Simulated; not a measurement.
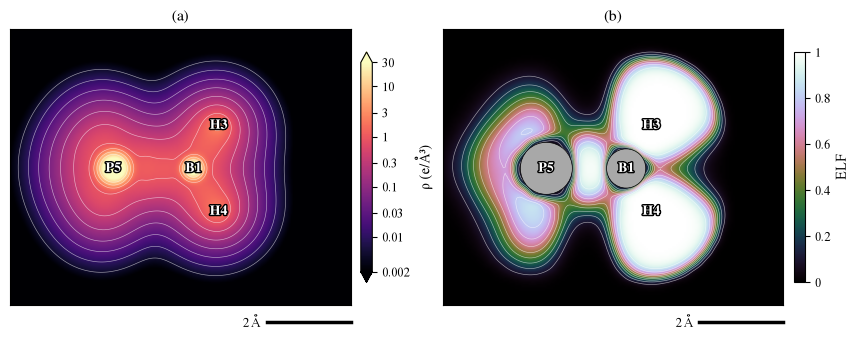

BH₄P···H₂. (a) electron density; (b) ELF on the plane of atoms H3, B1 and P5. Grey discs cover the atomic cores in the ELF map.

All numbers below come from RHF/6-31G*.

```tsv
atom	x (Å)	y (Å)	z (Å)
B	0.1716	-0.8454	-0.5098
H	-0.3090	1.3414	2.8394
H	1.1498	-0.1739	-0.5436
H	-0.8823	-0.3681	-0.7753
P	0.2648	-2.6244	0.1590
H	-0.6558	-3.3090	-0.6409
H	1.4520	-3.1080	-0.4005
H	-0.2941	0.6649	3.1139
```

### What does the map show?

- The plane passes through B, H and P nuclei.
- B–P (1.90 Å): ρ is about 1.1 e/Å³ halfway; the ELF peaks at about 1 between the atoms, as expected for a covalent bond.
- B–H (1.19 Å): the density is about 1.3 e/Å³ at the midpoint; the ELF climbs to about 1 towards the hydrogen, as it does in any bond to H; an ordinary covalent bond to hydrogen.

Cost: the run behind this (8 atoms in its input) took 7.2 s of wall time on one thread of Arm Neoverse V1, with a peak memory of 0.092 GiB. The host was shared, so the time is rough. The program was a development build.
